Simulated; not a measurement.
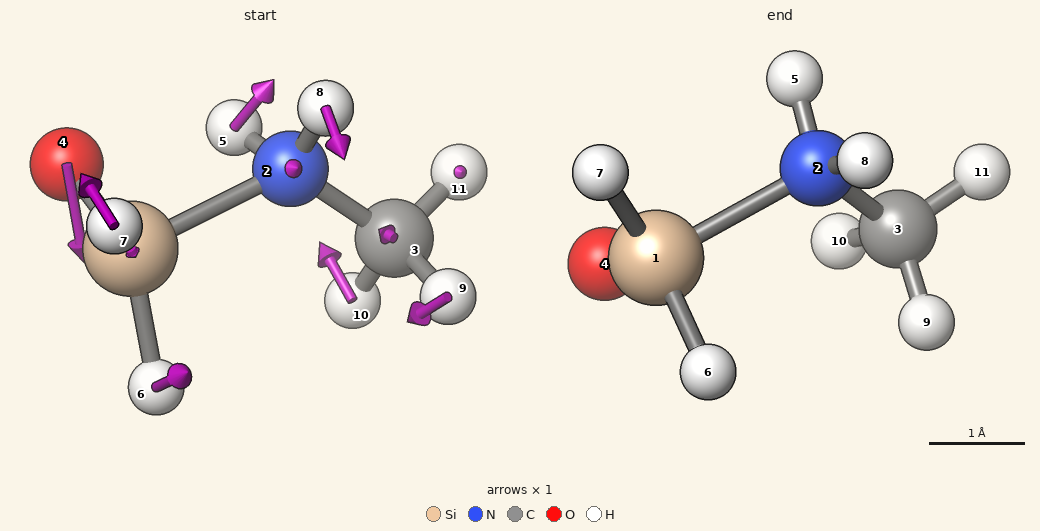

The structure of CH7NOSi (started from a transition state, displaced along its imaginary mode) before (left) and after (right) a relaxation, at one scale. The purple arrows give the displacements, at their true length.

The picture is a ball-and-stick view, seen at a tilt.

Method: RKS PBE0-D4/def2-TZVP. Set-up: force threshold 0.005 eV/Å; at most 200 steps.

> What changed between the two?

The atom that moves furthest after the best rigid fit is O4 (1.15 Å). Largest moves by element: O 1.15 Å, H 0.92 Å, C 0.25 Å, N 0.21 Å, Si 0.14 Å. Among the contacts that change: Si1–H5 1.959 → 2.428 Å, N2–H5 0.931 → 1.017 Å, Si1–N2 1.933 → 1.954 Å. Bond angles that change, for instance: Si1–N2–H5 77.7° → 105.1°, N2–Si1–O4 88.4° → 104.5°, Si1–N2–C3 122.3° → 110.3°. Among other motions, groups turn about Si1–N2 by about 65°. Over 24 accepted moves (28 points after the start) the energy falls by 13.1 kcal/mol. The largest force component goes from 4.9 to 0.0011 eV/Å. The line search rejected the trial steps at points 5, 10, 13, 17 of the run, counted from 0. The run took of the order of 4 core-minutes on a shared host.
